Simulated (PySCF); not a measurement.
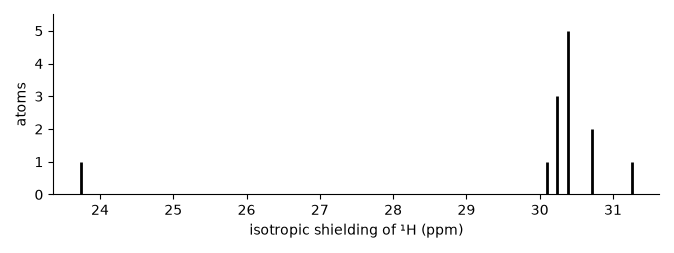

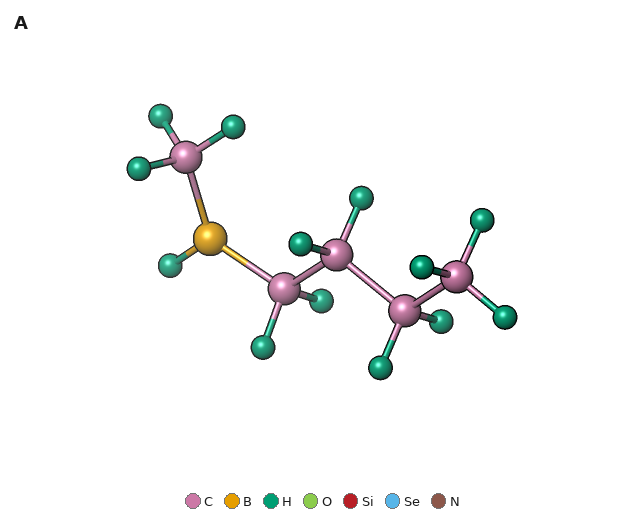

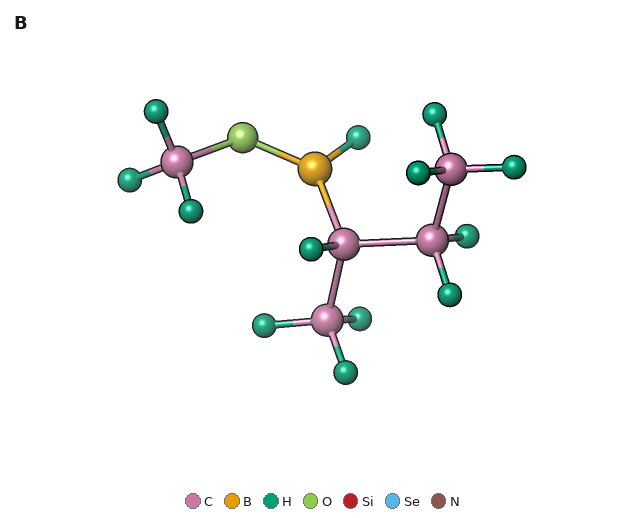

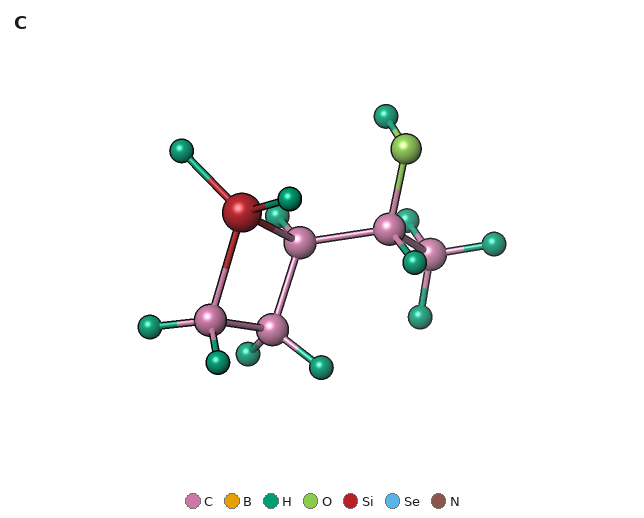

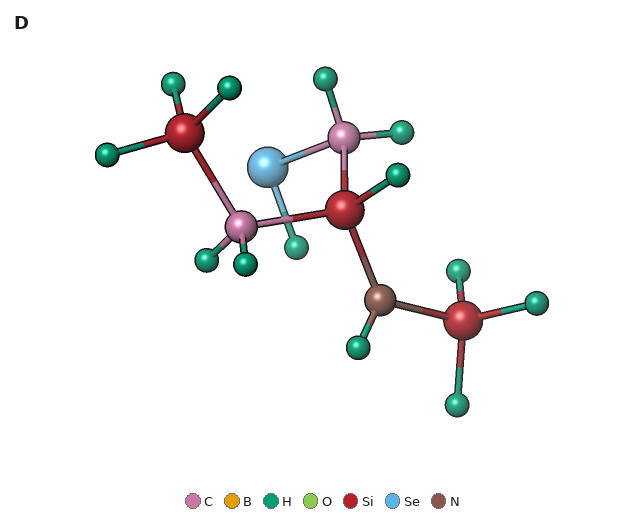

The sticks are computed shieldings of one of the molecules, for one fixed geometry (GFN2-xTB) without averaging over rotations. Low shielding means a high chemical shift. Method: GIAO PBE0/pcSseg-1 NMR shielding, non-relativistic, gas phase (PySCF 2.14.0).

Which molecule gives this pattern?

A, `CBCCCC`. Its 13 H atoms give lines at 23.74, 30.10, 30.23 (3 atoms), 30.39 (5 atoms), 30.72 (2 atoms), 31.26 ppm.

The geometry is semi-empirical. Around B, Se, Si such bond lengths and angles can be off by a tenth of an ångström or more and by several degrees, and values that hang on the shape move with them.

Timing: 4 timed runs behind this (PBE0/pcSseg-1 NMR shielding; inputs of 19 to 20 atoms) needed 38 s to 2 min of wall time each, on one thread of Arm Neoverse N1. The hosts were shared with other jobs.
